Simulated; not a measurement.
# CaTiO3 (model cell, started as cubic perovskite with Ti in the octahedra): following an unstable mode, part 3 of 3

Wanted: the energy along a soft mode of CaTiO3 (model cell, started as cubic perovskite with Ti in the octahedra) and the structure at the end.

DFT LDA, scalar-relativistic, plane waves, PAW; PAW set soft_1.

So far. Step 5 (Energy along the mode, all amplitudes (two of the runs …): The lowest of the steps tried is at 0.45 Å, 48.4 meV/atom below the parent; the bottom of the well need not coincide with a step. Step 7 (The new phase in its own primitive cell): The largest force component left is 0.25 meV/Å and the pressure is 0.004 GPa, within the tolerances set. The cell now holds 10.73 Å³/atom. The relaxed cell has a = 5.279, c = 15.402 Å (conventional setting).

### Step 8. Modes of the new phase

A relaxed structure may still be a saddle point, so its zone-centre modes are computed. The response to a homogeneous field gives the Born charges and the dielectric tensor.

File input.yaml:

```yaml
crystal:
  lattice:
    - [-2.6393388558, 2.6393388558, 7.7012085713]
    - [2.6393388558, -2.6393388558, 7.7012085713]
    - [2.6393388558, 2.6393388558, -7.7012085713]
  atoms:
    - { symbol: Ca, position: [0.75, 0.25, 0.5] }
    - { symbol: Ca, position: [0.25, 0.75, 0.5] }
    - { symbol: Ca, position: [0.0, 0.5, 0.5] }
    - { symbol: Ca, position: [0.5, 0.0, 0.5] }
    - { symbol: Ti, position: [0.6251988978, 0.6251988978, 0.0] }
    - { symbol: Ti, position: [0.1251988978, 0.1251988978, 0.0] }
    - { symbol: Ti, position: [0.8748011022, 0.8748011022, 0.0] }
    - { symbol: Ti, position: [0.3748011022, 0.3748011022, 0.0] }
    - { symbol: O, position: [0.3128839264, 0.8128839264, 0.8753037352] }
    - { symbol: O, position: [0.9375801912, 0.4375801912, 0.1246962648] }
    - { symbol: O, position: [0.6871160736, 0.1871160736, 0.1246962648] }
    - { symbol: O, position: [0.0624198088, 0.5624198088, 0.8753037352] }
    - { symbol: O, position: [0.8128839264, 0.9375801912, 0.5] }
    - { symbol: O, position: [0.4375801912, 0.3128839264, 0.5] }
    - { symbol: O, position: [0.1871160736, 0.0624198088, 0.5] }
    - { symbol: O, position: [0.5624198088, 0.6871160736, 0.5] }
    - { symbol: O, position: [0.75, 0.75, 0.0] }
    - { symbol: O, position: [0.25, 0.25, 0.0] }
    - { symbol: O, position: [0.0, 0.0, 0.0] }
    - { symbol: O, position: [0.5, 0.5, 0.0] }
kpoints:
  mp_grid: { grid: [8, 8, 8] }
hamiltonian:
  xc: lda
  pseudopotentials: { kind: paw, paw: { folder: soft_1 }, xc_functional: pbe }
scf:
  occupations: { method: fixed }
output:
  eigenvalues: true
phonons:
  method: dfpt
  dielectric: true
  rigid_motions: translations
```

Run with:

```sh
$ dft run input.yaml --threads 4 --pin off --max-ram 16384MiB --backend cpu --events-out ev --progress --plain --runs-dir out
```

Numbers of over 12 decimals in the logs are rounded to 6 here.

Log:

```text
[...]
Crystal: 20 atoms, lattice volume = 214.590 Å³
Basis set: ecut = 420 eV, 4169 PW (Γ), exchange–correlation on 120×120×120 points (8 copies of the dense FFT grid, shifted against one another)
Bands: 100, of which v1, the nominal top of the filled ones, is band 80 counted from 1 (79 counted from 0)
Symmetry: 16 space group operations
k-points: 260 of 512 (irreducible under 1 space group operation, time reversal used)
[...]
SCF iter   1: F=—  HF=-23592.700367 eV  |F-HF|=—  |Δ(HF+E_count)|=         —  Δρ=6.06e-2  dr2=7.89e0  ethr=3.10e-3  ⟨swp⟩=5.3  Hψ=83679  notcnv=0  defer=4139
[...]
SCF iter  14: F=-23590.414499 eV  HF=-23590.414499 eV  |F-HF|=7.28e-12  |Δ(HF+E_count)|=  3.64e-11  Δρ=3.73e-8  dr2=2.63e-12  ethr=1.00e-12  ⟨swp⟩=5.6  Hψ=100465  notcnv=0
SCF 1 converged in 14 iterations: F = -23590.414499 eV  dr2 = 2.63e-12
[...]
NSCF: frozen V_eff on 3 k-points
DFPT response loops at Γ: preconditioner auto → Resta (q_TF=auto, 2.598 Å⁻¹)  ε∞=5.3 (no band partly filled); β = 1.00, the filter's whole step (`scf.mixing.beta` (0.50) is not read by the response loops at its default; to damp them type it under 1.00, their step now; it binds the ground state too); Broyden in place of MSR1
── the response to a field inside a basis, on 8×8×8 k-points: an SCF that follows is theirs, and a resumed run solves both again ──
Bands: 81, of which v1, the nominal top of the filled ones, is band 80 counted from 1 (79 counted from 0)
k-points: 56 of 512
[...]
Eigensolver: Dense (56 Hₖ)
SCF iter   1: F=—  HF=-23590.009606 eV  |F-HF|=—  |Δ(HF+E_count)|=         —  Δρ=4.06e-4  dr2=1.39e-4  ethr=1.00e-1
[...]
SCF iter   5: F=-23590.009602 eV  HF=-23590.009602 eV  |F-HF|=4.65e-8  |Δ(HF+E_count)|=   1.28e-7  Δρ=6.22e-6  dr2=6.44e-8  ethr=1.58e-10
SCF 1 converged in 5 iterations: F = -23590.009602 eV  dr2 = 6.44e-8
[...]
SCF converged after 14 iterations
Free energy (F): -23590.414499 eV
[...]
Internal energy: -23590.414499 eV  (E = F + TS)
E sigma→0 (E₀):  -23590.414499 eV
Fermi energy:    9.499262 eV
[...]
--- Band table (eV; the first three rows and the last of 260) ---
  k-point 0: bands = [... 76 lower, 9.2987, 9.2987, 9.4458, 9.4458, 11.6508, 11.6508, 11.9409, 12.0613, ... 16 higher]
  k-point 1: bands = [... 76 lower, 9.0495, 9.0602, 9.1001, 9.2760, 11.6791, 11.9840, 12.2907, 12.3818, ... 16 higher]
  k-point 2: bands = [... 76 lower, 8.9131, 8.9692, 8.9940, 9.0775, 11.7431, 12.6857, 12.9452, 12.9943, ... 16 higher]
  k-point 259: bands = [... 76 lower, 9.3879, 9.3879, 9.4993, 9.4993, 11.9944, 12.0038, 12.5702, 12.5702, ... 16 higher]
--- Phonons (Γ-DFPT): 12 representative perturbations + reference, on 260 of 512 k-points (Σ response iterations 50) ---
  k mesh reduced under 1 symmetry operation, with k and −k counted as one. Each operation leaves every solved perturbation unchanged. A smaller set is not considered because the run solves the response to a homogeneous field
  ASR residual: 5.124e-5 → 0.000e0 eV/Å²; symmetrization residual: 1.506e-5 eV/Å²
  ASR residual per site (eV/Å²): 4.25e-5 4.25e-5 3.61e-5 3.61e-5 2.27e-5 2.27e-5 2.27e-5 2.27e-5 1.31e-5 1.31e-5 1.31e-5 1.31e-5 1.31e-5 1.31e-5 1.31e-5 1.31e-5 1.22e-5 1.22e-5 5.12e-5 5.12e-5
  Γ frequencies (cm⁻¹): -47.91 -47.91 -38.99 -38.99 0.00 0.00 0.00 91.46 91.46 117.87 117.87 136.09 136.09 148.80 148.80 152.84 174.09 180.21 180.21 184.11 193.41 193.41 237.47 240.75 240.75 245.36 270.76 270.76 291.22 296.08 298.45 298.45 309.07 312.64 316.40 316.57 318.23 402.30 402.30 402.73 402.73 473.84 473.84 476.26 476.52 476.52 478.08 524.30 524.30 540.57 545.26 545.26 545.87 553.49 553.83 561.83 580.56 799.18 834.75 837.17
  ε∞ (high-frequency dielectric tensor):
        6.350082     0.000000     0.000000
        0.000000     6.350082    -0.000000
        0.000000    -0.000000     6.353699
  softest optical mode at Γ: -47.91 cm⁻¹; the repairs (sum rule, projections) moved no ω² at Γ by more than (4.03 cm⁻¹)²
  Born effective charges Z* (e; rows j = field, columns β = displacement):
    site 0:
         2.37816    0.00000    0.00000
         0.00000    2.37816   -0.00000
         0.00000   -0.00000    2.65411
    site 1:
         2.37816    0.00000    0.00000
         0.00000    2.37816   -0.00000
         0.00000   -0.00000    2.65411
    site 2:
         2.46863    0.25282    0.00000
         0.25282    2.46863    0.00000
        -0.00000   -0.00000    2.75217
    site 3:
         2.46863   -0.25282    0.00000
        -0.25282    2.46863    0.00000
        -0.00000   -0.00000    2.75217
    site 4:
         7.02726   -0.82381    0.00000
         0.82381    7.02726   -0.00000
         0.00000   -0.00000    7.09660
    site 5:
         7.02726    0.82381    0.00000
        -0.82381    7.02726   -0.00000
         0.00000   -0.00000    7.09660
    site 6:
         7.02726    0.82381    0.00000
        -0.82381    7.02726   -0.00000
         0.00000   -0.00000    7.09660
    site 7:
         7.02726   -0.82381    0.00000
         0.82381    7.02726   -0.00000
         0.00000   -0.00000    7.09660
    site 8:
        -3.75712    1.78925   -0.00175
         1.78925   -3.75712   -0.00175
        -0.00351   -0.00351   -2.11300
    site 9:
        -3.75712    1.78925    0.00175
         1.78925   -3.75712    0.00175
         0.00351    0.00351   -2.11300
    site 10:
        -3.75712    1.78925   -0.00175
         1.78925   -3.75712   -0.00175
        -0.00351   -0.00351   -2.11300
    site 11:
        -3.75712    1.78925    0.00175
         1.78925   -3.75712    0.00175
         0.00351    0.00351   -2.11300
    site 12:
        -3.75712   -1.78925    0.00175
[...]
site 13:
[...]
site 14:
[...]
site 15:
[...]
site 16:
[...]
site 17:
[...]
site 18:
[...]
site 19:
[...]
Z* charge neutrality: 3.554e-2 e pre-enforcement
  solved inside a basis spanned on kpoints, on 8×8×8 k-points, taken by the longest dipole's decay: ε∞ is read to err by 3.0e-2, Z* by 7.4e-2 e (field_mesh: kpoints solves on kpoints); Z* is corrected for what the basis lacks
  optical modes at Γ without the LO–TO term, one row a degenerate level:
      ω (cm⁻¹)  modes    IR ((D/Å)²/amu)
[...]
optical modes at Γ + LO–TO along q̂ = [1.0000, 0.0000, 0.0000]:
      ω (cm⁻¹)  modes    IR ((D/Å)²/amu)
[...]
optical modes at Γ + LO–TO along q̂ = [0.0000, 1.0000, 0.0000]:
      ω (cm⁻¹)  modes    IR ((D/Å)²/amu)
[...]
optical modes at Γ + LO–TO along q̂ = [0.0000, 0.0000, 1.0000]:
      ω (cm⁻¹)  modes    IR ((D/Å)²/amu)
[...]
478.70      1            31.4050
        524.30      2             0.0000
        540.57      1             0.0000
        545.26      2           138.3965
        545.87      1             0.0000
        553.49      1             0.0000
        553.83      1             0.0000
        561.83      1             0.0000
        798.70      1             6.0869
        821.07      1           306.9789
        834.75      1             0.0000
        837.17      1             0.0000
```

Wall time 33 min (4 threads of AMD EPYC 9R45, shared host); peak memory 11 GiB; 2.2 h of CPU time.

This step gave:

```yaml
sum_rule_residual_before_enforcement: 5.12e-5 eV/Å²
miss_of_the_charge_sum_rule: 0.03554 e
estimated_error_of_the_dielectric_tensor: 0.02966
estimated_error_of_the_born_charges: 0.07433 e
point_group: 4/mmm
highest_optical_mode_at_the_zone_centre_no_lo_to_term: 837.2 cm⁻¹
lowest_optical_zone_centre_mode: -47.91 cm⁻¹
mean_high_frequency_dielectric_constant: 6.351
largest_born_charge_third_of_the_trace: 7.050 e
top_of_the_zone_centre_spectrum_with_the_field: 837.2 cm⁻¹
```

Without the LO-TO term. Patterns of degenerate modes are one choice out of their space. The modes at Γ (shares of kinetic energy by element, %) (negative means imaginary); the lowest 24 and highest 6 of 60:

| mode | frequency (cm⁻¹) | symmetry | Ca % | Ti % | O % |
| --- | --- | --- | --- | --- | --- |
| 1 | -47.9 | Eu | 39 | 11 | 50 |
| 2 | -47.9 | Eu | 39 | 11 | 50 |
| 3 | -39.0 | Eu | 36 | 1 | 63 |
| 4 | -39.0 | Eu | 36 | 1 | 63 |
| 5 | 0.0 | acoustic | 29 | 35 | 35 |
| 6 | 0.0 | acoustic | 29 | 35 | 35 |
| 7 | 0.0 | acoustic | 29 | 35 | 35 |
| 8 | 91.5 | Eg | 38 | 0 | 62 |
| 9 | 91.5 | Eg | 38 | 0 | 62 |
| 10 | 117.9 | Eu | 73 | 3 | 24 |
| 11 | 117.9 | Eu | 73 | 3 | 24 |
| 12 | 136.1 | Eg | 3 | 80 | 17 |
| 13 | 136.1 | Eg | 3 | 80 | 17 |
| 14 | 148.8 | Eg | 25 | 29 | 46 |
| 15 | 148.8 | Eg | 25 | 29 | 46 |
| 16 | 152.8 | A2u | 0 | 50 | 50 |
| 17 | 174.1 | B1u | 79 | 0 | 21 |
| 18 | 180.2 | Eu | 46 | 18 | 36 |
| 19 | 180.2 | Eu | 46 | 18 | 36 |
| 20 | 184.1 | B2g | 84 | 0 | 16 |
| 21 | 193.4 | Eu | 49 | 44 | 7 |
| 22 | 193.4 | Eu | 49 | 44 | 7 |
| 23 | 237.5 | A2u | 71 | 14 | 15 |
| 24 | 240.8 | Eg | 29 | 2 | 69 |
| 55 | 553.8 | A1g | 0 | 55 | 45 |
| 56 | 561.8 | B1g | 0 | 0 | 100 |
| 57 | 580.6 | A2u | 0 | 0 | 100 |
| 58 | 799.2 | A2u | 2 | 0 | 98 |
| 59 | 834.8 | A1u | 0 | 1 | 99 |
| 60 | 837.2 | A2g | 0 | 1 | 99 |

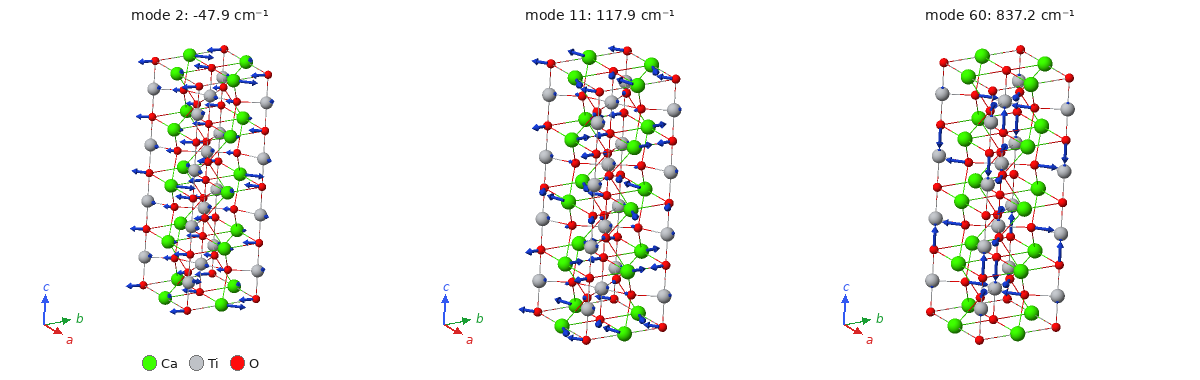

Displacement patterns of modes 2, 11 and 60 at Γ; arrows are exaggerated. Some periodic images of atoms are drawn too.

Optical modes at the zone centre, without and with the macroscopic field of the longitudinal modes; each column is sorted by frequency, so a row need not hold one and the same mode. Modes with and without the field, by row, the first 40 of 57 rows:

| rank among optical modes | no field (cm⁻¹) | q along (1, 0, 0) (cm⁻¹) | q along (0, 0, 1) (cm⁻¹) |
| --- | --- | --- | --- |
| 1 | -47.9 | -47.9 | -47.9 |
| 2 | -47.9 | -39 | -47.9 |
| 3 | -39 | -39 | -39 |
| 4 | -39 | 91.5 | -39 |
| 5 | 91.5 | 91.5 | 91.5 |
| 6 | 91.5 | 99.1 | 91.5 |
| 7 | 117.9 | 117.9 | 117.9 |
| 8 | 117.9 | 136.1 | 117.9 |
| 9 | 136.1 | 136.1 | 136.1 |
| 10 | 136.1 | 148.8 | 136.1 |
| 11 | 148.8 | 148.8 | 148.8 |
| 12 | 148.8 | 152.8 | 148.8 |
| 13 | 152.8 | 172.2 | 174.1 |
| 14 | 174.1 | 174.1 | 180.2 |
| 15 | 180.2 | 180.2 | 180.2 |
| 16 | 180.2 | 183.4 | 184.1 |
| 17 | 184.1 | 184.1 | 193.4 |
| 18 | 193.4 | 193.4 | 193.4 |
| 19 | 193.4 | 237.5 | 231.3 |
| 20 | 237.5 | 240.8 | 240.8 |
| 21 | 240.8 | 240.8 | 240.8 |
| 22 | 240.8 | 245.4 | 245.2 |
| 23 | 245.4 | 263.1 | 270.8 |
| 24 | 270.8 | 270.8 | 270.8 |
| 25 | 270.8 | 291.2 | 291.2 |
| 26 | 291.2 | 296.1 | 296 |
| 27 | 296.1 | 297.3 | 298.4 |
| 28 | 298.4 | 298.4 | 298.4 |
| 29 | 298.4 | 309.1 | 309.1 |
| 30 | 309.1 | 312.6 | 312.6 |
| 31 | 312.6 | 316.4 | 316.4 |
| 32 | 316.4 | 316.6 | 316.6 |
| 33 | 316.6 | 318.2 | 318.2 |
| 34 | 318.2 | 390.3 | 402.3 |
| 35 | 402.3 | 402.3 | 402.3 |
| 36 | 402.3 | 402.7 | 402.7 |
| 37 | 402.7 | 402.7 | 402.7 |
| 38 | 402.7 | 450.8 | 473.8 |
| 39 | 473.8 | 473.8 | 473.8 |
| 40 | 473.8 | 473.8 | 476.3 |

Born charge (rows field, columns displacement) (e), principal values of the symmetric part by kind of site:

| atom | atoms with these values | low | middle | high | mean |
| --- | --- | --- | --- | --- | --- |
| Ca1 | 2 | 2.38 | 2.38 | 2.65 | 2.47 |
| Ca3 | 2 | 2.22 | 2.72 | 2.75 | 2.56 |
| Ti5 | 4 | 7.03 | 7.03 | 7.10 | 7.05 |
| O9 | 8 | -5.55 | -2.11 | -1.97 | -3.21 |
| O17 | 2 | -5.55 | -1.93 | -1.93 | -3.14 |
| O19 | 2 | -5.60 | -1.94 | -1.94 | -3.16 |

In full for O19:

```
-1.94 -0.11  0.00
 0.11 -1.94  0.00
 0.00  0.00 -5.60
```

High-frequency dielectric tensor:

```
6.35 0.00 0.00
0.00 6.35 0.00
0.00 0.00 6.35
```

Transverse modes; imaginary modes are left out. Lines of the infrared spectrum (strongest = 100):

| position (cm⁻¹) | lines merged | relative intensity |
| --- | --- | --- |
| 118 | 1 | 34 |
| 153 | 1 | 100 |
| 180 | 1 | 3.9 |
| 193 | 1 | 28 |
| 238 | 1 | 8.3 |
| 245 | 1 | 0.4 |
| 271 | 1 | 10 |
| 296 | 1 | 0.1 |
| 298 | 1 | 1.5 |
| 402 | 1 | 5.3 |
| 476 | 2 | 2.3 |
| 545 | 1 | 56 |
| 581 | 1 | 30 |

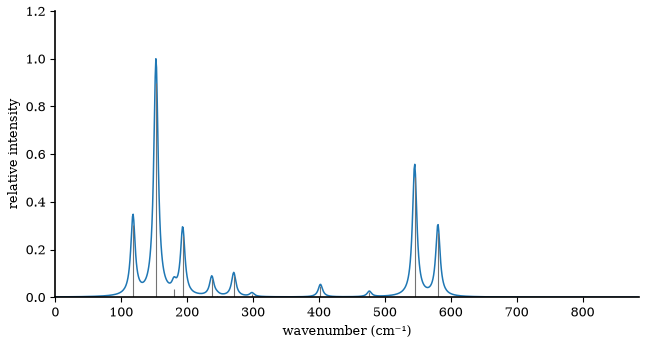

The infrared spectrum, broadened with Lorentzians of width 8 cm⁻¹; bars mark the lines.

Before it was imposed, the acoustic sum rule was missed by 5.1e-5 eV/Å² and the charge sum rule by 0.036 e. The charge miss is large and points to the mesh or the basis. The lowest optical mode is imaginary, 47.9i cm⁻¹, so the energy falls along it.

### Step 9. The phases reached

The phases reached along the modes that were followed are set side by side.

Energies are those of the first relaxation, on the mesh of the frozen mode; space group, volume and gap are those of the last relaxation. Phases, by row:

| mode frozen in | space group | energy from parent (meV/atom) | volume (Å³/atom) | gap on mesh (eV) | lowest zone-centre optical mode (cm⁻¹) | largest shift (Å) |
| --- | --- | --- | --- | --- | --- | --- |
| parent | Pm-3m | 0 | 11.01 | 1.886 | – | – |
| q = (-0.5, -0.5, -0.5), 221i cm⁻¹ | I4/mcm | -61.17 | 10.72 | 2.384 | -107.4 | 0.471 |
| q = (-0.5, -0.5, -0.5), 221i cm⁻¹ | R-3c | -64.23 | 10.76 | 2.346 | -119.1 | 0.389 |
| q = (-0.5, -0.5, -0.5), 221i cm⁻¹ | Imma | -68.26 | 10.74 | 2.281 | 59.3 | 0.477 |
| q = (0.25, -0.5, -0.5), 215i cm⁻¹ | I4/mcm | -56.87 | 10.73 | 2.152 | -47.9 | 0.465 |

### Step 10. Results

```json
{
 "unstable mode of the parent": "q = (0.25, -0.5, -0.5), 215i cm⁻¹",
 "depth at the lowest point sampled": "48.4 meV/atom",
 "largest atomic shift at that point": "0.45 Å",
 "space group reached (within 0.01 Å)": "I4/mcm",
 "energy gained over the parent (first relaxation, on the mesh of the frozen mode)": "56.9 meV/atom",
 "volume per atom, phase reached": "10.7 Å³",
 "gap on the k-mesh, phase reached": "2.15 eV",
 "lowest optical zone-centre mode, phase reached": "-47.9 cm⁻¹",
 "highest optical mode at the zone centre (no LO-TO term), phase reached": "837 cm⁻¹"
}
```

What this shows: Along this mode the structure falls into I4/mcm, 56.9 meV/atom below the parent. At the parent's cell the well is 48.41 meV/atom deep on the steps tried, with its lowest point at a shift of 0.45 Å. Relaxing atoms and cell changes the gain by +8.46 meV/atom against the lowest step (energies at zero smearing). The new phase still has an imaginary mode at the zone centre of its cell, so it is a saddle point on the way to a lower structure. Of the 4 patterns followed to their end from this parent, this one ends 11.4 meV/atom above the lowest, Imma. Each path keeps the symmetry of its pattern, so a lower phase may lie along a pattern not tried. The PAW files were made for PBE and serve the other functionals too. The starting cell was built on a prototype and not taken from a measurement, so the phase need not exist.

[Logs are printed without paths, hosts, clocks, repeated set-up lines and the standing remarks that a program may print on its own settings, such as how far it seeks lower states.]

[Hosts, paths, dates, database ids (printed as entryN), source tags and the programs' standing remarks are cut or masked in the printed files.]
